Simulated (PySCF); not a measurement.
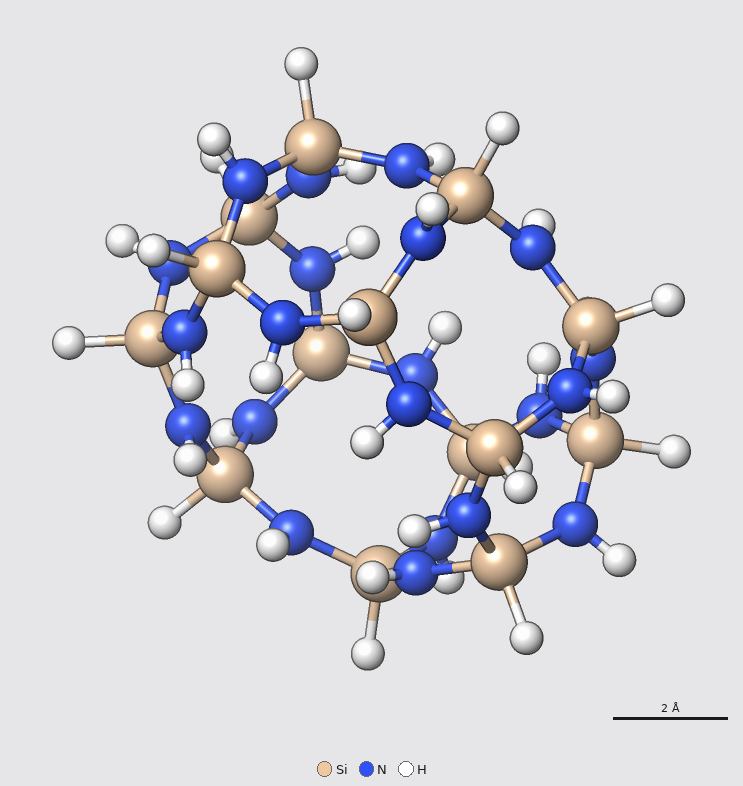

The input geometry (ball-and-stick view, seen at a tilt).

**Si14N21H35: NMR shielding calculation**

Si14N21H35, computed with GIAO KT3/pcSseg-1 NMR shielding, non-relativistic, gas phase (PySCF 2.14.0).

The geometry comes from this level: GFN2-xTB. Figures and captions count atoms from 1; the log counts them from 0 in places.

Input:
```
{"job": {"kind": "nmr", "xc": "KT3", "basis": "pcSseg-1", "pop": false}, "charge": 0, "multiplicity": 1}
Si     3.781398    -0.001578     1.593850
Si     2.359458     2.956442     1.593757
Si    -0.841752     3.689349     1.594433
Si    -3.408482     1.641952     1.593904
Si    -3.408407    -1.640537     1.595037
Si    -0.842607    -3.689127     1.595542
Si     2.358999    -2.959731     1.594976
Si     3.784661    -0.002095    -1.594719
Si     2.358709     2.956657    -1.594764
Si    -0.840924     3.688943    -1.594027
Si    -3.409945     1.642482    -1.593863
Si    -3.406757    -1.640461    -1.593516
Si    -0.842790    -3.690415    -1.593132
Si     2.357648    -2.958460    -1.592858
N      2.787741     1.341530     2.052563
H      2.225033     1.071199     2.843931
N      0.690165     3.022772     2.054659
H      0.552500     2.421532     2.851907
N     -1.932547     2.424027     2.054506
H     -1.544278     1.936693     2.846729
N     -3.098905     0.000870     2.054970
H     -2.476936     0.001630     2.848074
N     -1.932321    -2.422631     2.055320
H     -1.544248    -1.936674     2.848545
N      2.793430    -1.347303     2.057228
H      2.235588    -1.078395     2.852495
N      0.689326    -3.021135     2.053939
H      0.551718    -2.414889     2.847429
N      4.424299    -0.002977     0.000316
H      5.428372     0.003660     0.000800
N      2.758437     3.458834    -0.000494
H      3.375808     4.250743    -0.000942
N      2.798557     1.345628    -2.058005
H      2.244362     1.079162    -2.856786
N     -0.983772     4.314808     0.000168
H     -1.211545     5.292793    -0.000042
N      0.687937     3.013223    -2.051446
H      0.546284     2.398704    -2.837784
N     -3.986558     1.922477     0.000415
H     -4.889098     2.362426     0.000117
N     -1.939609     2.432434    -2.061296
H     -1.557165     1.953384    -2.861655
N     -3.985298    -1.918481     0.000519
H     -4.889490    -2.354928     0.001225
N     -3.090627     0.001380    -2.048534
H     -2.463003     0.002802    -2.837193
N     -0.987501    -4.314270     0.001372
H     -1.204639    -5.294570     0.000668
N     -1.931906    -2.424326    -2.055021
H     -1.546240    -1.941088    -2.851178
N      2.759234    -3.460746     0.000769
H      3.408506    -4.226726     0.000440
N      2.789439    -1.344379    -2.053287
H      2.227460    -1.073861    -2.845127
N      0.688634    -3.023030    -2.053300
H      0.550286    -2.415952    -2.846014
H      4.994019     0.001749     2.445985
H      3.119098     3.903892     2.444442
H     -1.113358     4.874153     2.443868
H     -4.502135     2.167737     2.444702
H     -4.502295    -2.166939     2.445979
H     -1.114367    -4.872947     2.447089
H      3.113935    -3.911486     2.444669
H      5.000447    -0.007268    -2.444276
H      3.109905     3.909934    -2.446768
H     -1.100489     4.875197    -2.445111
H     -4.508244     2.162068    -2.444512
H     -4.502793    -2.161399    -2.446106
H     -1.111390    -4.874712    -2.443601
H      3.115736    -3.906091    -2.445080
```

The first line tells a small driver script what to run in PySCF; the rest is the geometry in Å.

Machine: 8 CPU threads, shared host.

Launch command:
```bash
OMP_NUM_THREADS=8 python <driver script> task.json out
```

The program's output:
```
start: PBE on a coarse grid of 62546 points
cycle   1  E = -5219.9433000605  dE =  5.753e+00  |g| = 2.356e+00  |ddm| = 8.887e+00
cycle   2  E = -5217.1717338711  dE =  2.772e+00  |g| = 4.181e+00  |ddm| = 6.786e+00
cycle   3  E = -5221.0474129335  dE = -3.876e+00  |g| = 3.321e-01  |ddm| = 5.443e+00
cycle   4  E = -5221.0784259165  dE = -3.101e-02  |g| = 1.092e-01  |ddm| = 7.359e-01
cycle   5  E = -5221.0809534670  dE = -2.528e-03  |g| = 5.160e-02  |ddm| = 1.747e-01
cycle   6  E = -5221.0814798180  dE = -5.264e-04  |g| = 1.816e-02  |ddm| = 5.168e-02
cycle   7  E = -5221.0815489902  dE = -6.917e-05  |g| = 1.905e-03  |ddm| = 1.715e-02
final grid: 518121 points
cycle   8  E = -5274.0090995483  dE = -1.216e-01  |g| = 4.674e-01  |ddm| = 9.118e-01
cycle   9  E = -5274.0079905209  dE =  1.109e-03  |g| = 3.109e-01  |ddm| = 5.304e-01
cycle  10  E = -5274.0173023199  dE = -9.312e-03  |g| = 1.739e-01  |ddm| = 4.705e-01
cycle  11  E = -5274.0240054706  dE = -6.703e-03  |g| = 5.622e-03  |ddm| = 1.831e-01
cycle  12  E = -5274.0240081362  dE = -2.666e-06  |g| = 2.684e-03  |ddm| = 8.006e-03
cycle  13  E = -5274.0240112424  dE = -3.106e-06  |g| = 7.716e-04  |ddm| = 3.081e-03
cycle  14  E = -5274.0240102649  dE =  9.776e-07  |g| = 2.028e-04  |ddm| = 9.826e-04
cycle  15  E = -5274.0240157724  dE = -5.508e-06  |g| = 2.546e-05  |ddm| = 3.594e-04
converged SCF energy = -5274.0240157724

GIAO shielding tensors (ppm)
atom      isotropic    diamagn.    paramagn.     s11        s22        s33       span
  0 Si     414.857     893.428    -478.571    386.374    422.018    436.180     49.806
  1 Si     414.772     893.435    -478.663    386.308    421.971    436.037     49.729
  2 Si     414.814     893.419    -478.605    386.393    422.057    435.992     49.599
  3 Si     414.844     893.405    -478.560    386.360    422.043    436.130     49.770
  4 Si     414.788     893.423    -478.635    386.397    421.850    436.117     49.719
  5 Si     414.812     893.395    -478.583    386.440    421.973    436.023     49.584
  6 Si     414.747     893.405    -478.659    386.295    421.956    435.988     49.694
  7 Si     414.757     893.424    -478.667    386.399    421.953    435.918     49.519
  8 Si     414.748     893.424    -478.676    386.313    421.891    436.040     49.727
  9 Si     414.725     893.393    -478.668    386.270    421.882    436.023     49.754
 10 Si     414.723     893.409    -478.687    386.289    421.862    436.016     49.726
 11 Si     414.851     893.439    -478.588    386.437    421.988    436.128     49.692
 12 Si     414.751     893.397    -478.647    386.371    421.794    436.087     49.715
 13 Si     414.791     893.411    -478.621    386.278    421.968    436.125     49.846
 14 N      188.382     347.174    -158.792    147.261    197.225    220.659     73.398
 15 H       32.732      54.012     -21.280     26.250     34.317     37.630     11.380
 16 N      188.571     347.045    -158.474    147.777    197.709    220.227     72.450
 17 H       32.749      53.717     -20.969     26.291     34.304     37.651     11.360
 18 N      188.408     347.170    -158.762    147.592    197.267    220.365     72.773
 19 H       32.742      53.928     -21.187     26.274     34.312     37.639     11.365
 20 N      188.618     347.090    -158.472    147.642    197.673    220.539     72.898
 21 H       32.742      53.863     -21.121     26.270     34.313     37.645     11.375
 22 N      188.569     347.111    -158.542    147.666    197.601    220.441     72.775
 23 H       32.744      53.865     -21.121     26.277     34.309     37.647     11.370
 24 N      188.462     347.100    -158.638    147.784    197.452    220.150     72.366
 25 H       32.738      53.752     -21.014     26.286     34.291     37.636     11.349
 26 N      188.593     347.087    -158.494    147.469    197.666    220.645     73.176
 27 H       32.744      53.882     -21.138     26.266     34.320     37.647     11.381
 28 N      215.498     330.605    -115.107    190.460    194.234    261.799     71.339
 29 H       30.493      27.753       2.740     23.862     26.427     41.191     17.329
 30 N      215.459     330.594    -115.135    190.451    194.085    261.841     71.389
 31 H       30.493      27.735       2.758     23.867     26.427     41.186     17.319
 32 N      188.754     346.969    -158.215    148.134    198.056    220.074     71.940
 33 H       32.745      53.563     -20.818     26.303     34.275     37.657     11.354
 34 N      215.415     330.618    -115.202    190.370    194.111    261.764     71.394
 35 H       30.487      27.753       2.735     23.861     26.422     41.179     17.318
 36 N      188.138     347.345    -159.207    146.852    196.627    220.935     74.082
 37 H       32.726      54.282     -21.556     26.231     34.328     37.620     11.389
 38 N      215.452     330.612    -115.160    190.397    194.152    261.806     71.409
 39 H       30.490      27.735       2.755     23.861     26.420     41.188     17.327
 40 N      188.727     346.955    -158.228    148.269    198.165    219.748     71.479
 41 H       32.746      53.421     -20.675     26.330     34.257     37.650     11.321
 42 N      215.490     330.546    -115.056    190.529    194.131    261.810     71.281
 43 H       30.500      27.704       2.796     23.874     26.428     41.198     17.324
 44 N      188.208     347.224    -159.016    146.938    196.840    220.846     73.908
 45 H       32.732      54.199     -21.467     26.230     34.343     37.623     11.393
 46 N      215.489     330.537    -115.048    190.510    194.100    261.858     71.348
 47 H       30.493      27.683       2.810     23.861     26.426     41.192     17.330
 48 N      188.652     347.031    -158.379    147.767    197.859    220.332     72.565
 49 H       32.737      53.715     -20.977     26.283     34.286     37.643     11.360
 50 N      215.430     330.620    -115.190    190.376    194.070    261.845     71.470
 51 H       30.490      27.732       2.758     23.866     26.422     41.182     17.316
 52 N      188.216     347.216    -159.000    147.316    196.897    220.434     73.118
 53 H       32.730      53.994     -21.264     26.262     34.307     37.622     11.360
 54 N      188.615     347.114    -158.498    147.524    197.755    220.567     73.044
 55 H       32.743      53.888     -21.145     26.264     34.320     37.645     11.381
 56 H       26.260      28.357      -2.098     22.923     22.957     32.898      9.975
 57 H       26.252      28.339      -2.087     22.909     22.956     32.891      9.983
 58 H       26.253      28.330      -2.076     22.911     22.954     32.895      9.984
 59 H       26.261      28.342      -2.081     22.918     22.962     32.902      9.984
 60 H       26.254      28.324      -2.071     22.917     22.947     32.897      9.980
 61 H       26.246      28.288      -2.042     22.903     22.946     32.888      9.985
 62 H       26.257      28.320      -2.063     22.911     22.961     32.898      9.987
 63 H       26.248      28.326      -2.078     22.910     22.945     32.889      9.979
 64 H       26.249      28.340      -2.091     22.913     22.948     32.887      9.974
 65 H       26.251      28.333      -2.081     22.916     22.949     32.889      9.973
 66 H       26.247      28.317      -2.069     22.908     22.946     32.889      9.981
 67 H       26.246      28.324      -2.078     22.907     22.943     32.888      9.981
 68 H       26.255      28.305      -2.051     22.911     22.953     32.900      9.989
 69 H       26.250      28.329      -2.079     22.911     22.953     32.887      9.976
```

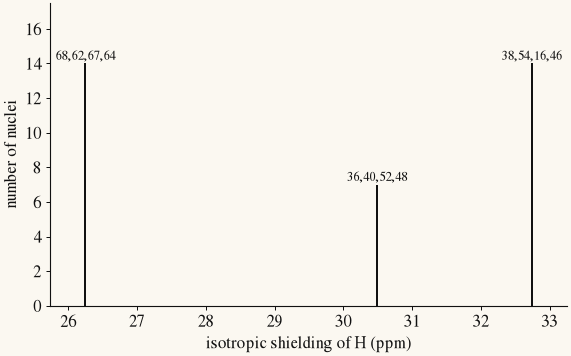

Isotropic shieldings of the hydrogen nuclei in this fixed geometry, labelled by atom number; shielding grows to the right, so chemical shift grows to the left. The least shielded is H68 (26.2 ppm), the most shielded H18 (32.7 ppm).

Summary:

```json
{"quantity": "outcome", "value": "converged"}
{"quantity": "total energy", "value": "−5274.024016 hartree"}
{"quantity": "HOMO", "value": "−5.80 eV"}
{"quantity": "LUMO", "value": "−1.39 eV"}
{"quantity": "dipole moment", "value": "0.02 D"}
{"quantity": "isotropic shielding, Si", "value": "414.7 to 414.9 ppm"}
{"quantity": "isotropic shielding, N", "value": "188.1 to 215.5 ppm"}
{"quantity": "isotropic shielding, H", "value": "26.2 to 32.7 ppm"}
{"quantity": "wall time", "value": "39 s (CPU time 3.4 min)"}
{"quantity": "peak memory", "value": "3.7 GiB"}
```

Hardware used: 8 threads of Intel Xeon Platinum 8488C. The machine was shared with other jobs.
